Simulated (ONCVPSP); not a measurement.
# Pseudopotential generation, with input and output: Cu

System: copper (Cu, Z = 29), core [Ne], reference valence 3s2 3p6 3d10 4s1, valence charge 19.
Method: ONCV potential, LDA (Perdew-Zunger), scalar-relativistic, made with ONCVPSP 4.0.1.

Summary:

- outcome: generated
- cutoffs needed: 103 Ha and 453 Ha (the cutoffs at which the residual kinetic energy of the hardest occupied pseudo-wave falls to 1 and 0.1 mHa per electron)
- ghost test: no bound ghost flagged; GHOST(+) flagged for s at 201.6 eV
- configuration tests: 1 of 4 tests not solved
- rms error of d²Exc/dni dnj: 2.35 mHa without and 0.70 mHa with the model core
- largest excitation error among the tests solved: -48 meV (all-electron minus pseudo) for 3s2 3p6 3d9 4s0
- range over which the phases arctan(r R′/R) at the test radius agree within 0.05 rad (a looser test near the poles than one of phase shifts): s: over the whole range computed; p: over the whole range computed; d: over the whole range computed; f: not judged, local potential alone
- hardware: 1 CPU thread, shared host
- wall time: 3.3 s

Notes:

Warnings of the program, in the generation or the tests: wellstate: negative energy specified for n= 4 l= 1; psatom: WARNING lschvkbb convergence error n,l,iter= 3 2 3.

The input:
```
# ATOM AND REFERENCE CONFIGURATION
# atsym  z   nc   nv     iexc    psfile
  Cu 29.00    3    4        3      upf
#
#   n    l    f
    1    0    2.00
    2    0    2.00
    2    1    6.00
    3    0    2.00
    3    1    6.00
    3    2   10.00
    4    0    1.00
#
# PSEUDOPOTENTIAL AND OPTIMIZATION
# lmax
    2
#
#   l,   rc,      ep,       ncon, nbas, qcut
    0    0.65    0.00    4    9   11.80
    1    1.20    0.00    4    7   11.70
    2    0.95    0.00    3    8   13.70
#
# LOCAL POTENTIAL
# lloc, lpopt,  rc(5),   dvloc0
    4    5    0.40    0.00
#
# VANDERBILT-KLEINMAN-BYLANDER PROJECTORs
# l, nproj, debl
    0    2    3.50
    1    2    1.10
    2    2    3.40
#
# MODEL CORE CHARGE
# icmod, fcfact, rcfact
    4    0.60    0.00
#
# LOG DERIVATIVE ANALYSIS
# epsh1, epsh2, depsh
   -6.00    5.00    0.04
#
# OUTPUT GRID
# rlmax, drl
    6.00    0.01
#
# TEST CONFIGURATIONS
# ncnf
    4
# nvcnf
#   n    l    f
    4
    3    0    2.00
    3    1    6.00
    3    2   10.00
    4    0    0.00
#
    4
    3    0    2.00
    3    1    6.00
    3    2    9.00
    4    0    0.00
#
    4
    3    0    2.00
    3    1    6.00
    3    2    8.00
    4    0    0.00
#
    4
    3    0    2.00
    3    1    6.00
    3    2   10.00
    4    0    0.50
#
```

Run as:
```bash
oncvpsp.x < Cu.dat > Cu.out
```

The program's output (extracts):
```
ONCVPSP  (Optimized Norm-Conservinng Vanderbilt PSeudopotential)
scalar-relativistic version 4.0.1

#   n    l    f        energy (Ha)
    1    0    2.00    -3.2462087E+02
    2    0    2.00    -3.8969240E+01
    2    1    6.00    -3.3678590E+01
    3    0    2.00    -4.1949748E+00
    3    1    6.00    -2.6471411E+00
    3    2   10.00    -1.9568364E-01
    4    0    1.00    -1.7878774E-01

Reference configufation results
  iterations    39
  all-electron total energy (Ha)   -1.65225929D+03

Begin loop to  construct optimized pseudo wave functions
and semi-local pseudopoentials for all angular momenta

Calculating optimized projector #   1

 for l=   0

    Fraction of norm inside rc  0.444428
    Optimizing pswf for qcut=  11.82 a_B^-1,  ecut=  69.88 Ha
    Residual kinetic energy error=  2.33D-03 Ha

    Energy error per electron        Cutoff
         Ha          eV             Ha
         0.01000     0.27211       59.56
         0.00100     0.02721      102.95
         0.00010     0.00272      453.06
         0.00001     0.00027      561.82

Calculating optimized projector #   2

 for l=   0

    Fraction of norm inside rc  0.018813
    Optimizing pswf for qcut=  11.82 a_B^-1,  ecut=  69.88 Ha
    Residual kinetic energy error=  2.15D-04 Ha

    Energy error per electron        Cutoff
         Ha          eV             Ha
         0.01000     0.27211       38.68
         0.00100     0.02721       57.58
         0.00010     0.00272      114.72
         0.00001     0.00027      660.44

WARNING wellstate: negative energy specified for n= 4 l=  1
WARNING scattering state with energy  0.25000000
WARNING will be used for the first projector

   Wellstate for l =  1  n =  4
     eigenvalue =   0.2500
     asymptotic potential =   0.7500
     half-point radius =  3.3540

Calculating optimized projector #   1

 for l=   1

    Fraction of norm inside rc  0.913775
    Optimizing pswf for qcut=  11.69 a_B^-1,  ecut=  68.36 Ha
    Residual kinetic energy error=  4.51D-07 Ha

    Energy error per electron        Cutoff
         Ha          eV             Ha
         0.01000     0.27211       36.18
         0.00100     0.02721       45.83
         0.00010     0.00272       54.06
         0.00001     0.00027       60.49

Calculating optimized projector #   2

 for l=   1

    Fraction of norm inside rc  0.041066
    Optimizing pswf for qcut=  11.69 a_B^-1,  ecut=  68.36 Ha
    Residual kinetic energy error=  5.35D-08 Ha

    Energy error per electron        Cutoff
         Ha          eV             Ha
         0.01000     0.27211       26.06
         0.00100     0.02721       37.15
         0.00010     0.00272       46.80
         0.00001     0.00027       55.06

   Wellstate for l =  2  n =  5
     eigenvalue =   3.2043
     asymptotic potential =   3.7043
     half-point radius =  2.7310

Calculating optimized projector #   1

 for l=   2

    Fraction of norm inside rc  0.561893
    Optimizing pswf for qcut=  13.71 a_B^-1,  ecut=  93.95 Ha
    Residual kinetic energy error=  1.20D-04 Ha

    Energy error per electron        Cutoff
         Ha          eV             Ha
         0.01000     0.27211       70.74
         0.00100     0.02721       82.77
         0.00010     0.00272       97.60
         0.00001     0.00027      481.70

Calculating optimized projector #   2

 for l=   2

    Fraction of norm inside rc  0.058463
    Optimizing pswf for qcut=  13.71 a_B^-1,  ecut=  93.95 Ha
    Residual kinetic energy error=  1.17D-04 Ha

    Energy error per electron        Cutoff
         Ha          eV             Ha
         0.01000     0.27211       67.64
         0.00100     0.02721       82.50
         0.00010     0.00272       95.75
         0.00001     0.00027      231.18

Construct Vanderbilt / Kleinmman-Bylander projectors

B matrix Hermiticity error, ll=   0
   1   2    4.7426E-04

  Orthonormal projector coefficients  5.2209E+01  8.6925E+00

B matrix Hermiticity error, ll=   1
   1   2    3.3574E-04

  Orthonormal projector coefficients  2.6177E+01  1.9495E+00

B matrix Hermiticity error, ll=   2
   1   2   -4.0826E-04

  Orthonormal projector coefficients -1.8669E+01 -7.5456E+00

Model core correction analysis
  based on d2Exc/dn_idn_j

d2excae - all-electron derivatives

   -4.113436D-02   -3.850113D-02   -2.743747D-02   -1.783682D-03
   -3.850118D-02   -3.700412D-02   -2.694979D-02   -2.186091D-03
   -2.743752D-02   -2.694981D-02   -2.405931D-02   -7.430903D-03
   -1.783672D-03   -2.186086D-03   -7.428164D-03   -3.350715D-02

d2excps - pseudofunction derivatives with no core correction

   -4.359737D-02   -4.121989D-02   -3.138874D-02   -1.924376D-03
   -4.121991D-02   -3.961532D-02   -3.044384D-02   -2.352951D-03
   -3.138880D-02   -3.044388D-02   -2.618949D-02   -7.580814D-03
   -1.924369D-03   -2.352953D-03   -7.578079D-03   -3.352271D-02

rms 2nd derivative error    2.345049E-03

rmatch, rhocmatch    0.3542   74.1519

Coarse scan for minimum error
  matrix elements: rms 2nd-derivative errors (mHa)
  column index : amplitude prefactor to rhocmatch
  row index : scale prefactor to rmatch

         1.500  2.000  2.500  3.000  3.500  4.000  4.500  5.000  5.500  6.000

  1.0    2.146  2.102  2.063  2.028  1.996  1.966  1.939  1.913  1.889  1.865
  1.1    2.057  1.993  1.936  1.885  1.838  1.795  1.755  1.717  1.682  1.649
  1.2    1.945  1.855  1.776  1.705  1.641  1.582  1.527  1.477  1.430  1.387
  1.3    1.807  1.688  1.583  1.490  1.407  1.333  1.267  1.207  1.154  1.107
  1.4    1.645  1.492  1.362  1.250  1.156  1.077  1.012  0.962  0.925  0.901
  1.5    1.460  1.277  1.130  1.017  0.938  0.892  0.876  0.887  0.919  0.968
  1.6    1.260  1.062  0.931  0.871  0.876  0.932  1.021  1.131  1.250  1.375
  1.7    1.062  0.895  0.862  0.940  1.084  1.259  1.445  1.632  1.817  1.996
  1.8    0.903  0.864  1.014  1.250  1.513  1.777  2.034  2.282  2.518  2.743
  1.9    0.848  1.031  1.361  1.719  2.071  2.406  2.723  3.022  3.305  3.572

Nelder-Mead iteration
 converged in  78 steps
amplitude prefactor, scale prefactor
    0.1421    4.4860

Optimized Teter model core charge

d2excps - pseudofunction derivatives with core correction

   -4.014102D-02   -3.784986D-02   -2.877097D-02   -1.744937D-03
   -3.785003D-02   -3.625432D-02   -2.779753D-02   -2.123340D-03
   -2.877126D-02   -2.779747D-02   -2.381047D-02   -7.147983D-03
   -1.745033D-03   -2.123255D-03   -7.145237D-03   -3.311583D-02

rms 2nd derivative error    6.971977E-04

Pseudoatom total energy -196.315257

Diagnostic tests using Vanderbilt-Kleinman-Bylander pseudopotentials
  1 or more projectors used as specified by nproj input data

   l    rcore       rmatch      e in        delta e   norm test  slope test

   0   0.6519496   0.6717442  -4.1949748  -0.0002128   1.0002311   1.0003905
   0   0.6519496   0.6717442  -0.1787877   0.0000052   1.0001700   1.0001593

   1   1.2000741   1.2365110  -2.6471411   0.0000059   1.0001937   1.0002039
   1   1.2000741   1.2365110   0.2500000   0.0000507   1.0003703   1.0003703

   2   0.9503571   0.9792120  -0.1956836  -0.0001302   1.0000772   0.9998453
   2   0.9503571   0.9792120   3.2043164  -0.0000041   1.0005142   1.0005142

 Testing for bound ghosts
   n   l    E NL Schr. Eq   E Basis Diag.   E Cutoff

   1   0       -4.195188       -4.179950    817.13
   2   0       -0.178782        2.161938    817.13

   2   1       -2.647135       -2.647035    155.27

   3   2       -0.195814       -0.163290    380.95

 Testing for highly-localized positive-energy ghosts
       l    <radius>/rc     E Basis Diag.   E Cutoff

       0        0.268596        7.408878    817.13  WARNING - GHOST(+)

Test configuration 0

   n   l     f        eae           eps        diff
   1   0  2.0000 -324.62086911
   2   0  2.0000  -38.96923976
   2   1  6.0000  -33.67858953
   3   0  2.0000   -4.19497476   -4.19518757   -2.13D-04
   3   1  6.0000   -2.64714112   -2.64713521    5.91D-06
   3   2 10.0000   -0.19568364   -0.19581384   -1.30D-04
   4   0  1.0000   -0.17878774   -0.17878249    5.25D-06

    Total energies and differences
      AE_ref= -1.65225929D+03  AE_tst= -1.65225929D+03  dif=  0.00D+00
      PS_ref= -1.96315257D+02  PS_tst= -1.96315257D+02  dif= -5.68D-13
      PSP excitation error=  5.68D-13

Test configuration 1

   n   l     f        eae           eps        diff
   1   0  2.0000 -324.94037926
   2   0  2.0000  -39.27899553
   2   1  6.0000  -33.98922222
   3   0  2.0000   -4.51414786   -4.51424841   -1.01D-04
   3   1  6.0000   -2.96740746   -2.96722482    1.83D-04
   3   2 10.0000   -0.51473664   -0.51535151   -6.15D-04

    Total energies and differences
      AE_ref= -1.65225929D+03  AE_tst= -1.65194928D+03  dif=  3.10D-01
      PS_ref= -1.96315257D+02  PS_tst= -1.96005143D+02  dif=  3.10D-01
      PSP excitation error= -9.80D-05

Test configuration 2

   n   l     f        eae           eps        diff
   1   0  2.0000 -325.56678550
   2   0  2.0000  -39.91760538
   2   1  6.0000  -34.62637066
   3   0  2.0000   -5.13726504   -5.13986533   -2.60D-03
   3   1  6.0000   -3.58562736   -3.58810694   -2.48D-03
   3   2  9.0000   -1.10180958   -1.10464732   -2.84D-03

    Total energies and differences
      AE_ref= -1.65225929D+03  AE_tst= -1.65115229D+03  dif=  1.11D+00
      PS_ref= -1.96315257D+02  PS_tst= -1.95206477D+02  dif=  1.11D+00
      PSP excitation error= -1.78D-03

Test configuration 3

psatom: WARNING lschvkbb convergence error n,l,iter=   3   2   3
ea(ii),et,emin,emax -1.958138E-01 -2.153952E-01 -2.153952E-01 -2.153952E-01
run_config: WARNING for fully non-local PS atom, stg. 1
 WARNING no output for configuration 4

Test configuration 4

   n   l     f        eae           eps        diff
   1   0  2.0000 -324.77275014
   2   0  2.0000  -39.11686489
   2   1  6.0000  -33.82660046
   3   0  2.0000   -4.34685114   -4.34695443   -1.03D-04
   3   1  6.0000   -2.79953955   -2.79939428    1.45D-04
   3   2 10.0000   -0.34781985   -0.34810026   -2.80D-04
   4   0  0.5000   -0.30856595   -0.30865029   -8.43D-05

    Total energies and differences
      AE_ref= -1.65225929D+03  AE_tst= -1.65213788D+03  dif=  1.21D-01
      PS_ref= -1.96315257D+02  PS_tst= -1.96193858D+02  dif=  1.21D-01
      PSP excitation error=  8.42D-06
```

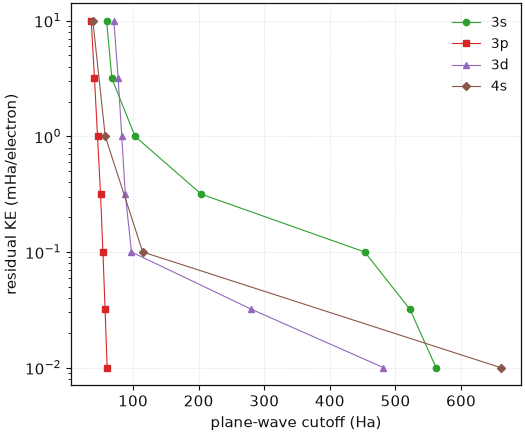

*Residual kinetic energy of the pseudo-waves (the first of each channel, and further valence shells) beyond the plane-wave cutoff, as the generator prints it.*

- Cutoffs for the occupied states: 103 Ha for 1 mHa and 453 Ha for 0.1 mHa per electron. The first is set by 3s.
- Cutoffs for 1 mHa per electron: 3s: 103 Ha; 3d: 83 Ha; 4s: 58 Ha; 3p: 46 Ha.
- Hardest wave at 1 mHa per electron: 3s, with rc = 0.65 bohr and qcut = 11.8 1/bohr. The optimisation minimises, but can't always remove, the kinetic energy above qcut²/2 = 69.6 Ha, and a larger rc would as a rule soften the wave at some cost in transferability.

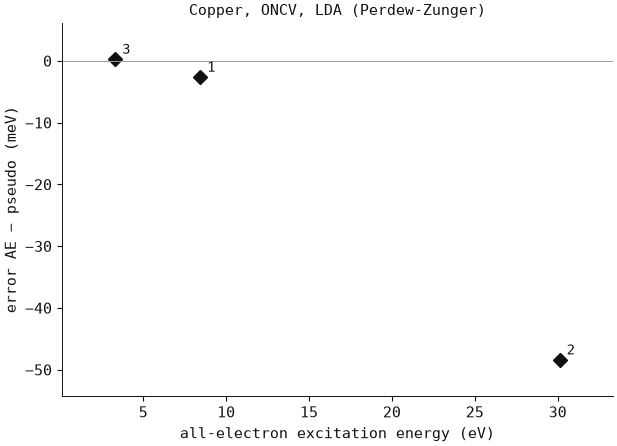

*Errors, all-electron minus pseudo, of the energies of valence configurations relative to the unpolarised reference 3s2 3p6 3d10 4s1. Points: 1 = 3s2 3p6 3d10 4s0; 2 = 3s2 3p6 3d9 4s0; 3 = 3s2 3p6 3d10 4s0.5. Not all tests gave a result: 1 of 4 tests not solved.*

- Worst configuration: 3s2 3p6 3d9 4s0 (charge +2): the error is -48 meV on an all-electron energy of +30.12 eV relative to the reference, or 0.16 %.
- Errors in meV: 3s2 3p6 3d10 4s0: -2.7; 3s2 3p6 3d9 4s0: -48; 3s2 3p6 3d10 4s0.5: +0.2.
- Configurations within 10 meV and within 50 meV: 2 and 3 of 3.

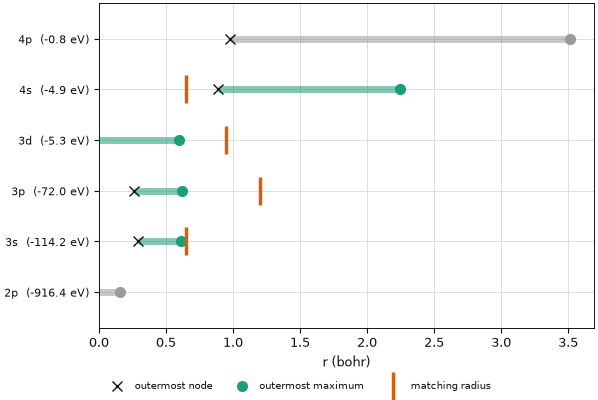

*Outer shells of the all-electron reference atom: each bar runs from the outermost node (or the nucleus) to the outermost maximum of u(r); the tick is the radius chosen for the pseudo-wave. Shells without a tick have no pseudo-wave of their own. Levels, nodes and maxima are from ld1.x, scalar-relativistic.*

- Radii against the shells: 3s: 0.65 bohr, outside the maximum; 3p: 1.20 bohr, outside the maximum; 3d: 0.95 bohr, outside the maximum; 4s: 0.65 bohr, inside the outermost node.

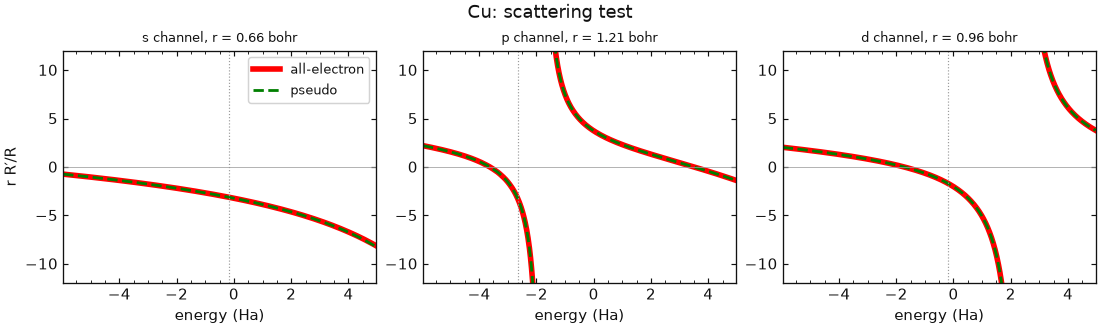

*Logarithmic derivatives r R′/R at the test radius against energy, all-electron atom (solid) and pseudo-atom (dashed). Here R(r) is the radial function. The dotted line marks the reference energy of the channel. Not drawn: f: not judged.*

- Ghost states: the plot shows none: pseudo and all-electron curves have the same branches in all channels drawn. The separate test gives: no bound ghost flagged; GHOST(+) flagged for s at 201.6 eV.
- Zeros of the logarithmic derivative: s: all-electron nowhere, pseudo nowhere; p: all-electron -3.6 and 3.5 Ha, pseudo -3.6 and 3.5 Ha; d: all-electron -1.7 Ha, pseudo -1.7 Ha.
